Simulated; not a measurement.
# Relaxation around a Cu interstitial in BN

A Cu interstitial in BN, a crystal with space group F4̄3m: charge state +2, in a supercell of 129 atoms whose total spin moment was set to 1 μB. The atoms were relaxed with r²SCAN.

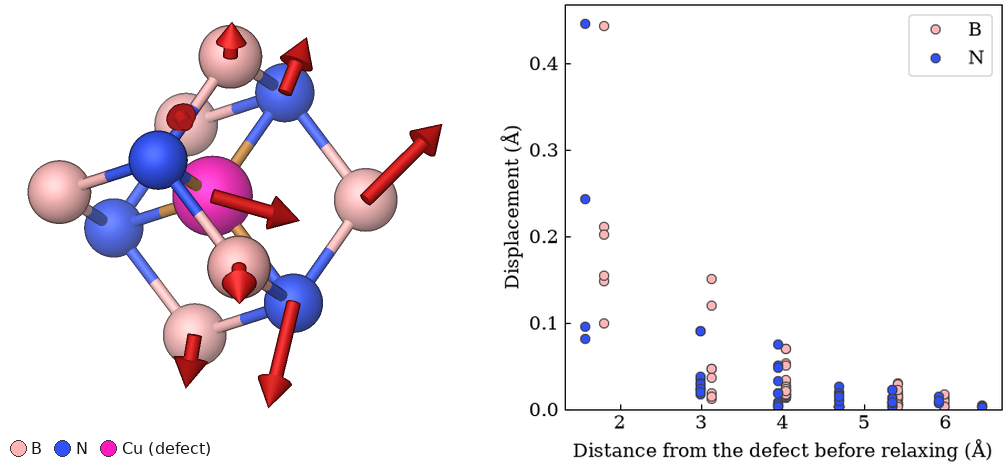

Left: the surroundings of the defect before relaxing, with arrows 3 times as long as the displacements. Right: how far each other atom moves.

The nearest neighbours of the Cu atom are four N. Their distance from it grows from 1.56 to 1.78 Å on average. They don't all do so alike: afterwards they lie between 1.68 and 1.88 Å away. Three B from farther out come as near as that, 1.82–1.98 Å away. Cu itself leaves the site's centre by 0.36 Å. The largest displacement of another atom is 0.45 Å; beyond 5.1 Å, half the shortest distance between a defect and its periodic image, no atom moves by more than 0.04 Å.

The run (relaxation of atoms, r2SCAN, spin-polarised, CuB64N64, 129 atoms, charge +2, k-mesh 1×1×1, cutoff 500 eV) took 15 min on 4 threads of Arm Neoverse V1, shared host.
